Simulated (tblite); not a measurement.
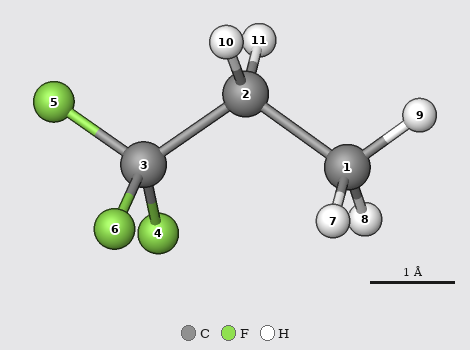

Figure 1. The input geometry (ball-and-stick view, seen at a tilt; atoms are numbered from 1 in the order of the input).

# C$_{3}$H$_{5}$F$_{3}$: frequency calculation

C$_{3}$H$_{5}$F$_{3}$ (1,1,1-trifluoropropane), computed with GFN2-xTB harmonic vibrations, gas phase (tblite 0.8.0).

The input
```
{"job": {"kind": "ir", "xc": "GFN2-xTB", "basis": "xTB"}, "charge": 0, "multiplicity": 1}
C     -1.271640     0.226364     0.367087
C     -0.045040    -0.644834     0.120001
C      1.203471     0.202997    -0.011338
F      1.109222     1.112485    -0.993086
F      2.289895    -0.539125    -0.286164
F      1.484161     0.882678     1.110977
H     -1.155451     0.797218     1.285387
H     -1.415809     0.920258    -0.457815
H     -2.155364    -0.399032     0.454880
H      0.118171    -1.337957     0.946973
H     -0.150766    -1.215711    -0.803899
```

The first line tells a small driver script what to run in tblite; the rest is the geometry in Å.

Run on 1 CPU thread, shared host.

Command:
```bash
OMP_NUM_THREADS=1 python <driver script> task.json out
```

The program's output
```
mode    cm-1     km/mol
  1      83.4      0.27
  2     202.8      0.94
  3     210.2      0.49
  4     336.5      0.96
  5     380.0      8.25
  6     476.8      8.71
  7     498.0     18.70
  8     568.6     22.97
  9     789.1      1.17
 10     815.1      0.16
 11     987.8    171.09
 12    1003.1    108.68
 13    1063.3    188.17
 14    1113.8     66.31
 15    1150.1    129.84
 16    1192.5    149.57
 17    1231.6     30.90
 18    1320.4     34.44
 19    1416.5      3.08
 20    1447.3      5.16
 21    1489.7      6.38
 22    1491.7     11.45
 23    3000.9      6.99
 24    3005.2      6.13
 25    3048.8     18.45
 26    3050.4     14.15
 27    3058.7     16.73
ZPE 205.950  H(298)-E 225.288  G(298)-E 127.080 kJ/mol  S 329.39 J/(mol K)
```

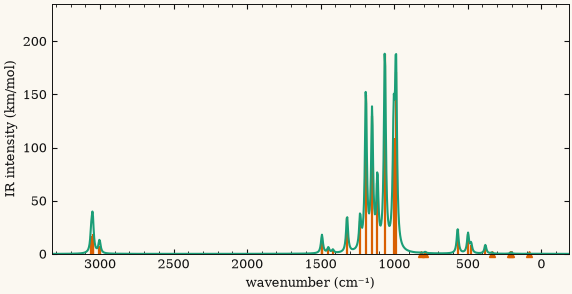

Figure 2. Harmonic infrared spectrum, unscaled: sticks (degenerate modes added up, dark ones marked on the axis) with a Lorentzian envelope of 16 cm⁻¹ full width, scaled to the tallest stick. 27 modes from 83 to 3059 cm⁻¹, none imaginary. The strongest line is at 1063 cm⁻¹ (188 km/mol).

Summary

```json
{"quantity": "outcome", "value": "converged"}
{"quantity": "total energy", "value": "−630.9672 eV"}
{"quantity": "zero-point energy", "value": "49.2230 kcal/mol"}
{"quantity": "peak memory", "value": "0.19 GiB"}
```

Timing: the GFN2-xTB harmonic vibrations run behind this (11 atoms in its input) took 0.22 s of wall time on one thread of Arm Neoverse V1. The machine was shared, so the time is rough.
